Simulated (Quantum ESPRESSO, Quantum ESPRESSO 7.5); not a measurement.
## 2H-MoTe2, 1 layer, rectangular cell: a series in strain along the first axis

Wanted: a table for 2H-MoTe2, 1 layer, rectangular cell against strain along the first axis, and what can be fitted to it.

Calculated with Quantum ESPRESSO 7.5; plane-wave DFT, PBE, GBRV ultrasoft pseudopotentials.

### Step 1. The starting structure

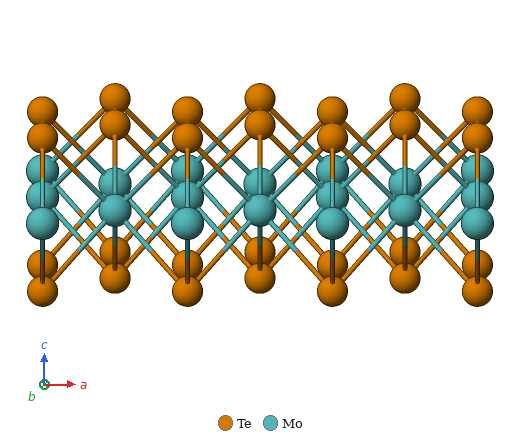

The starting structure, seen nearly edge on (tellurium orange, molybdenum teal). 3×2×1 cells are drawn. Some periodic images of atoms are drawn too.

The cell holds 6 atoms: 4 Te and 2 Mo. Cell: a = 3.550 Å, b = 6.149 Å, c = 18.774 Å, α = 90.0°, β = 90.0°, γ = 90.0°. It derives from MoTe2. Vacuum lies along c.

Set-up: Cell and atoms are first relaxed; each strained cell is then held, the other axis too, and the atoms relax in it. A periodic run with 15 Å of vacuum in the starting cell gives the vacuum levels, and bands follow along a path.

Members -2, -1, 0, 1 and 2 took the same steps and show in the table alone.

### Step 2. Relaxing cell and ions of the reference

What the set-up leaves free in this member is relaxed.

The input, ref.relax.in:

```
&control
  prefix = 'ref.relax'
  outdir = './out'
  pseudo_dir = './pseudo'
  nstep = 80
  forc_conv_thr = 0.0004
  calculation = 'vc-relax'
  etot_conv_thr = 1e-06
/
&system
  ibrav = 0
  nat = 6
  ntyp = 2
  ecutwfc = 50
  ecutrho = 250
  occupations = 'smearing'
  smearing = 'fd'
  degauss = 0.004
/
&electrons
  conv_thr = 1e-09
  mixing_beta = 0.4
  electron_maxstep = 120
  mixing_mode = 'plain'
/
&ions
/
&cell
  cell_dofree = '2Dxy'
  press_conv_thr = 0.3
/
ATOMIC_SPECIES
  Te  127.6000  te_pbe_v1.uspp.F.UPF
  Mo  95.9500  mo_pbe_v1.uspp.F.UPF
CELL_PARAMETERS angstrom
  3.55000000000000 0.00000000000000 0.00000000000000
  0.00000000000000 6.14878036686951 0.00000000000000
  0.00000000000000 0.00000000000000 18.77410263064833
ATOMIC_POSITIONS crystal
  Te  0.999999999900 0.333333333300 0.399486470675
  Te  0.500000000000 0.833333333300 0.399486470675
  Mo  0.000000000000 0.000000000000 0.500000000000
  Mo  0.500000000000 0.500000000000 0.500000000000
  Te  0.999999999900 0.333333333300 0.600513529325
  Te  0.500000000000 0.833333333300 0.600513529325
K_POINTS automatic
  8 6 1 0 0 0
```

Launch:

```bash
OMP_NUM_THREADS=1 mpirun -n 4 pw.x -nk 2 -in ref.relax.in > ref.relax.out
```

What it wrote:

```text
Program PWSCF v.7.5 starts
[citation notice left out]

     Parallel version (MPI & OpenMP), running on       4 processor cores
     Number of MPI processes:                 4
     Threads/MPI process:                     1

     MPI processes distributed on     1 nodes
[...]
Current dimensions of program PWSCF are:
     Max number of different atomic species (ntypx) = 10
     Max number of k-points (npk) =  40000
     Max angular momentum in pseudopotentials (lmaxx) =  4
     Found identity + ( -0.5000 -0.5000  0.0000) symmetry
     This is a supercell, fractional translations are disabled
     Message from routine setup:
     using ibrav=0 with symmetry is DISCOURAGED, use correct ibrav instead

     K-points division:     npool     =       2
     R & G space division:  proc/nbgrp/npool/nimage =       2
     Subspace diagonalization in iterative solution of the eigenvalue problem:
     a serial algorithm will be used

     Parallelization info
     --------------------
     sticks:   dense  smooth     PW     G-vecs:    dense   smooth      PW
     Min         773     617    182                92241    65927   10256
     Max         774     618    183                92244    65938   10261
     Sum        1547    1235    365               184485   131865   20517

     Using Slab Decomposition

     bravais-lattice index     =            0
     lattice parameter (alat)  =       6.7085  a.u.
     unit-cell volume          =    2765.4966 (a.u.)^3
     number of atoms/cell      =            6
     number of atomic types    =            2
     number of electrons       =        52.00
     number of Kohn-Sham states=           31
     kinetic-energy cutoff     =      50.0000  Ry
     charge density cutoff     =     250.0000  Ry
     scf convergence threshold =      1.0E-09
     mixing beta               =       0.4000
     number of iterations used =            8  plain     mixing
     energy convergence thresh.=      1.0E-06
     force convergence thresh. =      4.0E-04
     press convergence thresh. =      3.0E-01
     Exchange-correlation= SLA  PW   PBE  PBE
                           (   1   4   3   4   0   0   0)
     nstep                     =           80

     celldm(1)=   6.708528  celldm(2)=   0.000000  celldm(3)=   0.000000
     celldm(4)=   0.000000  celldm(5)=   0.000000  celldm(6)=   0.000000

     crystal axes: (cart. coord. in units of alat)
               a(1) = (   1.000000   0.000000   0.000000 )
               a(2) = (   0.000000   1.732051   0.000000 )
               a(3) = (   0.000000   0.000000   5.288480 )

     reciprocal axes: (cart. coord. in units 2 pi/alat)
               b(1) = (  1.000000  0.000000  0.000000 )
               b(2) = (  0.000000  0.577350  0.000000 )
               b(3) = (  0.000000  0.000000  0.189090 )

     PseudoPot. # 1 for Te read from file:
     ./pseudo/te_pbe_v1.uspp.F.UPF
     Pseudo is Ultrasoft + core correction, Zval =  6.0
     Generated by new atomic code, or converted to UPF format
     Using radial grid of  891 points,  5 beta functions with:
                l(1) =   0
                l(2) =   0
                l(3) =   1
                l(4) =   1
                l(5) =   2
     Q(r) pseudized with  6 coefficients,  rinner =    1.800   1.800   1.800
                                                       1.800   1.800

     PseudoPot. # 2 for Mo read from file:
     ./pseudo/mo_pbe_v1.uspp.F.UPF
     Pseudo is Ultrasoft + core correction, Zval = 14.0
     Generated by new atomic code, or converted to UPF format
     Using radial grid of  889 points,  6 beta functions with:
                l(1) =   0
                l(2) =   0
                l(3) =   1
                l(4) =   1
                l(5) =   2
                l(6) =   2
     Q(r) pseudized with  6 coefficients,  rinner =    1.000   1.000   1.000
                                                       1.000   1.000

     atomic species   valence    mass     pseudopotential
     Te                6.00   127.60000     Te( 1.00)
     Mo               14.00    95.95000     Mo( 1.00)

      4 Sym. Ops. (no inversion) found

   Cartesian axes

     site n.     atom                  positions (alat units)
         1        Te     tau(   1) = (   1.0000000   0.5773503   2.1126761  )
         2        Te     tau(   2) = (   0.5000000   1.4433757   2.1126761  )
         3        Mo     tau(   3) = (   0.0000000   0.0000000   2.6442398  )
         4        Mo     tau(   4) = (   0.5000000   0.8660254   2.6442398  )
         5        Te     tau(   5) = (   1.0000000   0.5773503   3.1758036  )
         6        Te     tau(   6) = (   0.5000000   1.4433757   3.1758036  )

     number of k points=    20  Fermi-Dirac smearing, width (Ry)=  0.0040
                       cart. coord. in units 2pi/alat
        k(    1) = (   0.0000000   0.0000000   0.0000000), wk =   0.0416667
        k(    2) = (   0.0000000   0.0962250   0.0000000), wk =   0.0833333
        k(    3) = (   0.0000000   0.1924501   0.0000000), wk =   0.0833333
        k(    4) = (   0.0000000  -0.2886751   0.0000000), wk =   0.0416667
        k(    5) = (   0.1250000   0.0000000   0.0000000), wk =   0.0833333
        k(    6) = (   0.1250000   0.0962250   0.0000000), wk =   0.1666667
        k(    7) = (   0.1250000   0.1924501   0.0000000), wk =   0.1666667
        k(    8) = (   0.1250000  -0.2886751   0.0000000), wk =   0.0833333
        k(    9) = (   0.2500000   0.0000000   0.0000000), wk =   0.0833333
        k(   10) = (   0.2500000   0.0962250   0.0000000), wk =   0.1666667
[...]
k(   20) = (  -0.5000000  -0.2886751   0.0000000), wk =   0.0416667

     Dense  grid:   184485 G-vectors     FFT dimensions: (  36,  60, 180)

     Smooth grid:   131865 G-vectors     FFT dimensions: (  32,  54, 160)

     Estimated max dynamical RAM per process >     255.24 MB

     Estimated total dynamical RAM >     975.90 MB

     Initial potential from superposition of free atoms

     starting charge      51.9970, renormalised to      52.0000

     negative rho (up, down):  4.271E-03 0.000E+00
     Starting wfcs are   42 randomized atomic wfcs

     total cpu time spent up to now is        2.4 secs

     per-process dynamical memory:   114.0 Mb

     Self-consistent Calculation

     iteration #  1     ecut=    50.00 Ry     beta= 0.40
     Davidson diagonalization with overlap
     ethr =  1.00E-02,  avg # of iterations =  2.0

     negative rho (up, down):  4.421E-03 0.000E+00

     total cpu time spent up to now is        6.6 secs

     total energy              =    -384.18455759 Ry
[...]
ethr =  1.00E-06,  avg # of iterations =  6.0

     negative rho (up, down):  4.251E-03 0.000E+00

     total cpu time spent up to now is      154.0 secs

     total energy              =    -384.77627868 Ry
     estimated scf accuracy    <       0.00043799 Ry

[...]
iteration # 12     ecut=    50.00 Ry     beta= 0.40
[...]
negative rho (up, down):  4.244E-03 0.000E+00

[...]
End of self-consistent calculation

[...]
the Fermi energy is     1.1790 ev

!    total energy              =    -384.77644985 Ry
     estimated scf accuracy    <          2.9E-10 Ry
     smearing contrib. (-TS)   =      -0.00000069 Ry
     internal energy E=F+TS    =    -384.77644917 Ry

     The total energy is F=E-TS. E is the sum of the following terms:
     one-electron contribution =   -1535.81903122 Ry
     hartree contribution      =     771.16270808 Ry
     xc contribution           =     -96.49632256 Ry
     ewald contribution        =     476.37619654 Ry

     convergence has been achieved in  12 iterations

     negative rho (up, down):  4.244E-03 0.000E+00

     Forces acting on atoms (cartesian axes, Ry/au):

     atom    1 type  1   force =     0.00000000   -0.00000023    0.01506198
     atom    2 type  1   force =     0.00000000   -0.00000089    0.01506180
     atom    3 type  2   force =     0.00000000    0.00000114    0.00000000
     atom    4 type  2   force =     0.00000000    0.00000110    0.00000000
     atom    5 type  1   force =     0.00000000   -0.00000023   -0.01506198
     atom    6 type  1   force =     0.00000000   -0.00000089   -0.01506180

     Total force =     0.030124     Total SCF correction =     0.000033

     Computing stress (Cartesian axis) and pressure

     negative rho (up, down):  4.244E-03 0.000E+00
          total   stress  (Ry/bohr**3)                   (kbar)     P=       -4.09
  -0.00000338   0.00000000   0.00000000           -0.50        0.00        0.00
   0.00000000  -0.00000333   0.00000000            0.00       -0.49        0.00
   0.00000000   0.00000000  -0.00007664            0.00        0.00      -11.27

     Energy error            =      2.9E-03 Ry
     Gradient error          =      1.5E-02 Ry/Bohr
     Cell gradient error     =      5.0E-01 kbar

     number of scf cycles    =   3
     number of bfgs steps    =   2

     enthalpy           old  =    -384.7735678224 Ry
     enthalpy           new  =    -384.7764498546 Ry

     CASE: enthalpy          _new < enthalpy          _old

     new trust radius        =       0.0535015614 bohr
     new conv_thr            =       0.0000000004 Ry

     new unit-cell volume =   2751.20493 a.u.^3 (   407.68651 Ang^3 )
     density =      2.86052 g/cm^3

CELL_PARAMETERS (angstrom)
   3.540803976   0.000000000   0.000000000
   0.000000000   6.132891309   0.000000000
   0.000000000   0.000000000  18.774102631

ATOMIC_POSITIONS (crystal)
Te               0.9999999999        0.3333337887        0.4029137991
Te               0.5000000000        0.8333334633        0.4029137592
Mo               0.0000000000       -0.0000005820        0.5000000000
Mo               0.5000000000        0.4999994112        0.5000000000
Te               0.9999999999        0.3333337887        0.5970862009
Te               0.5000000000        0.8333334633        0.5970862408

[...]
NEW-OLD atomic charge density approx. for the potential
     New effective cutoffs (rho, wfc):  251.22   50.26

     negative rho (up, down):  4.259E-03 0.000E+00

     total cpu time spent up to now is      204.5 secs

     per-process dynamical memory:   120.0 Mb

[...]
!    total energy              =    -384.77810966 Ry
[...]
Total force =     0.001238     Total SCF correction =     0.000022
[...]
number of bfgs steps    =   3
[...]
new trust radius        =       0.0065286621 bohr
[...]
!    total energy              =    -384.77820071 Ry
[...]
Total force =     0.000788     Total SCF correction =     0.000002
[...]
number of bfgs steps    =   4
[...]
WARNING: bfgs curvature condition failed, Theta= 0.881
     new trust radius        =       0.0071815223 bohr
[...]
!    total energy              =    -384.77829004 Ry
[...]
Total force =     0.000616     Total SCF correction =     0.000003
[...]
number of bfgs steps    =   5
[...]
new trust radius        =       0.0107722734 bohr
[...]
!    total energy              =    -384.77840519 Ry
[...]
Total force =     0.000504     Total SCF correction =     0.000001
[...]
number of bfgs steps    =   6
[...]
new trust radius        =       0.0161583858 bohr
[...]
Self-consistent Calculation

     iteration #  1     ecut=    50.00 Ry     beta= 0.40
     Davidson diagonalization with overlap
     ethr =  1.00E-06,  avg # of iterations =  3.0

     Threshold (ethr) on eigenvalues was too large:
     Diagonalizing with lowered threshold

     Davidson diagonalization with overlap
     ethr =  3.99E-08,  avg # of iterations =  4.0

     negative rho (up, down):  4.399E-03 0.000E+00

     total cpu time spent up to now is      432.8 secs

     total energy              =    -384.77853348 Ry
     estimated scf accuracy    <       0.00000774 Ry

[...]
iteration # 10     ecut=    50.00 Ry     beta= 0.40
[...]
negative rho (up, down):  4.400E-03 0.000E+00

[...]
End of self-consistent calculation

          k = 0.0000 0.0000 0.0000 ( 16451 PWs)   bands (ev):

   -60.2006 -60.1924 -34.3449 -34.3428 -34.3189 -34.2583 -34.2311 -34.2309
   -12.0084 -11.1005 -10.0880  -9.7985  -4.8070  -4.3933  -3.9636  -2.7619
    -1.7079  -1.2101  -1.1072  -1.0719  -1.0717  -0.3125  -0.3124  -0.1866
     0.0860   0.2319   1.9637   2.2555   3.5611   3.5611   3.7349

          k = 0.0000 0.0961 0.0000 ( 16524 PWs)   bands (ev):

   -60.2001 -60.1929 -34.3412 -34.3374 -34.3205 -34.2564 -34.2387 -34.2330
   -11.9151 -11.0347 -10.2802  -9.9196  -4.5145  -4.2898  -3.7203  -2.8058
    -1.6361  -1.3807  -1.2895  -1.0689  -0.9951  -0.4405  -0.3045  -0.2485
     0.0787   0.1356   2.0350   2.1386   3.1732   3.2656   3.5484

          k = 0.0000 0.1922 0.0000 ( 16556 PWs)   bands (ev):

   -60.1986 -60.1944 -34.3368 -34.3248 -34.3167 -34.2598 -34.2515 -34.2380
   -11.6443 -10.8444 -10.7286 -10.2138  -4.0033  -3.8428  -3.1005  -2.9512
    -1.8711  -1.7775  -1.4292  -0.9302  -0.7784  -0.7524  -0.3936  -0.3163
    -0.1248   0.0014   1.9814   2.2658   2.4486   2.6778   3.1156

          k = 0.0000-0.2883 0.0000 ( 16538 PWs)   bands (ev):

   -60.1965 -60.1965 -34.3308 -34.3308 -34.2883 -34.2883 -34.2447 -34.2447
   -11.2269 -11.2269 -10.5536 -10.5536  -3.6481  -3.6481  -2.6382  -2.6382
    -2.3675  -2.3675  -1.1154  -1.1154  -0.6448  -0.6448  -0.4633  -0.4633
    -0.2197  -0.2197   2.0069   2.0069   2.6568   2.6568   2.7138

          k = 0.1248 0.0000 0.0000 ( 16521 PWs)   bands (ev):

   -60.1997 -60.1921 -34.3401 -34.3397 -34.3180 -34.2686 -34.2439 -34.2341
   -11.8518 -10.9902 -10.0116  -9.7384  -4.6216  -4.2206  -3.9238  -2.7096
    -1.9753  -1.4750  -1.4279  -1.0959  -1.0842  -0.9477  -0.5600  -0.2004
     0.0686   0.3392   1.9728   2.3932   2.9816   3.0246   3.2235

          k = 0.1248 0.0961 0.0000 ( 16548 PWs)   bands (ev):

   -60.1992 -60.1926 -34.3386 -34.3335 -34.3195 -34.2661 -34.2510 -34.2358
   -11.7610 -10.9263 -10.1914  -9.8534  -4.3680  -4.1237  -3.6895  -2.7284
    -1.9785  -1.6269  -1.6115  -1.1174  -0.9616  -0.8725  -0.6432  -0.2398
     0.0450   0.2443   1.9946   2.2262   2.7242   2.8045   3.0986

[...]
-10.3030 -10.3030  -9.9318
[key lines of the parts left out:]
total energy              =    -384.77853673 Ry
the Fermi energy is     1.1310 ev
convergence has been achieved in  11 iterations
```

The job ended after 12 min (4 MPI ranks of Arm Neoverse V2, shared host; peak memory 1.1 GiB; 47 min of CPU time).

Step by step:

```
step  energy less that of the first step (eV)  largest force (eV/Å)  volume (Å³)
   1                                   0.0000                0.8337       409.80
   2                                  -0.0528                0.6252       408.93
   3                                  -0.0920                0.3873       408.21
   4                                  -0.1146                0.0159       407.69
   5                                  -0.1159                0.0101       408.19
   6                                  -0.1171                0.0079       408.75
   7                                  -0.1186                0.0065       409.59
   8                                  -0.1204                0.0043       410.85
   9                                  -0.1219                0.0011       412.74
  10                                  -0.1220                0.0001       413.62
  11                                  -0.1220                0.0001       413.62
  12                                  -0.1222                0.0003       413.62
```

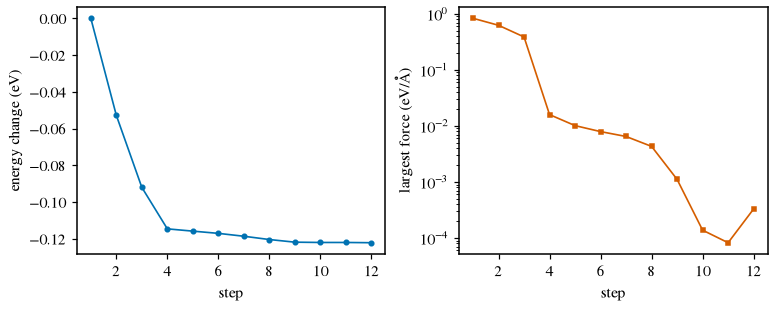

Energy and largest force along the relaxation.

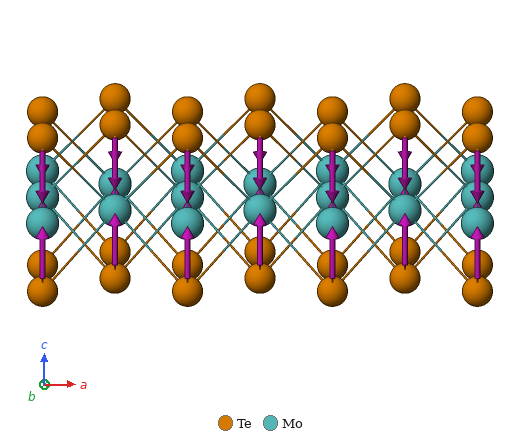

Displacements in the relaxation, exaggerated, measured against the changing cell; the longest in the cell stands for 0.08 Å. 3×2×1 cells are drawn. Some periodic images of atoms are drawn too.

```
cell as run  before  after  change
      a (Å)   3.550  3.566  +0.5 %
      b (Å)   6.149  6.177  +0.5 %
```

The atoms that moved most (Å, along periodic axes as changes of fractional coordinates times the final cell, across vacuum about the mean position):

```
atom     dx     dy      dz  length
 Te6  0.000  0.000  -0.075   0.075
 Te2  0.000  0.000   0.075   0.075
 Te5  0.000  0.000  -0.075   0.075
 Te1  0.000  0.000   0.075   0.075
```

The relaxed structure:

```xyz
6
Lattice="3.5664 0.0000 0.0000 0.0000 6.1774 0.0000 0.0000 0.0000 18.7741" Properties=species:S:1:pos:R:3
Te    3.5664    2.0591    7.5754
Te    1.7832    5.1479    7.5754
Mo    0.0000    0.0000    9.3871
Mo    1.7832    3.0887    9.3871
Te    3.5664    2.0591   11.1987
Te    1.7832    5.1479   11.1987
```

 The last row is no step: it is a fresh SCF in the final cell with a new plane-wave basis, -0 meV from the row before.

This step gave:

```
free energy  : -5235.1804 eV
Fermi energy : 1.049 eV
```

[end of part 1 of 7]

[Logs are printed without paths, hosts, clocks, repeated set-up lines and the standing remarks that a program may print on its own settings, such as how far it seeks lower states.]

[Hosts, paths, dates, database ids (printed as entryN), source tags and the programs' standing remarks are cut or masked in the printed files.]

[Maps of the electrostatic potential energy from the unnamed code leave out the sawtooth potential of an applied field or a dipole correction, so their vacuum need not be flat; planar profiles and work functions include it.]
